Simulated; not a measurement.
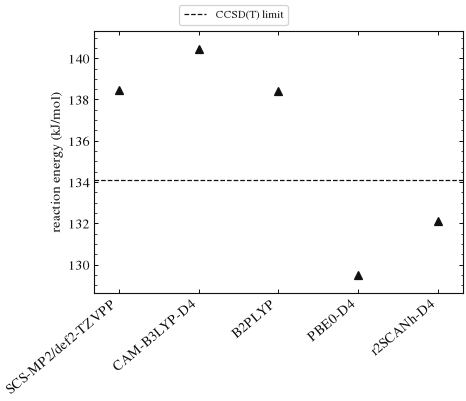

Electronic reaction energy of AlBSiH₆O ([AlH2][BH]O[SiH3]) + CH₄ (C) → CH₆AlB (C[BH][AlH2]) + SiH₄O (O[SiH3]) (SMILES in brackets) at several levels (functionals in def2-TZVPP unless a basis is named), isolated molecules at PBE0-D4 triple-zeta geometries, minima by their frequencies, no zero-point or thermal terms. The line is frozen-core CCSD(T) at the basis limit (MP2 extrapolated from triple and quadruple zeta, plus CCSD(T) less MP2 in a smaller set). B2PLYP holds a correlation term that converges slowly with the basis, so part of the distance to the limit is basis error. No dispersion term is added to B2PLYP. The distance of SCS-MP2/def2-TZVPP to the limit includes basis error.

> What do zero-point energy and temperature add?

Zero-point change −1.9 kJ/mol; at 298.15 K and 1 bar the CCSD(T) limit plus thermal terms gives an enthalpy of reaction of 130.6 and a free energy of 123.7 kJ/mol (harmonic PBE0-D4 modes, ideal gas).

> What range do the values span, the line included?

From 129.5 kJ/mol (PBE0-D4) to 140.5 kJ/mol (CAM-B3LYP-D4).

Known limits of this run: one conformer of each flexible molecule.
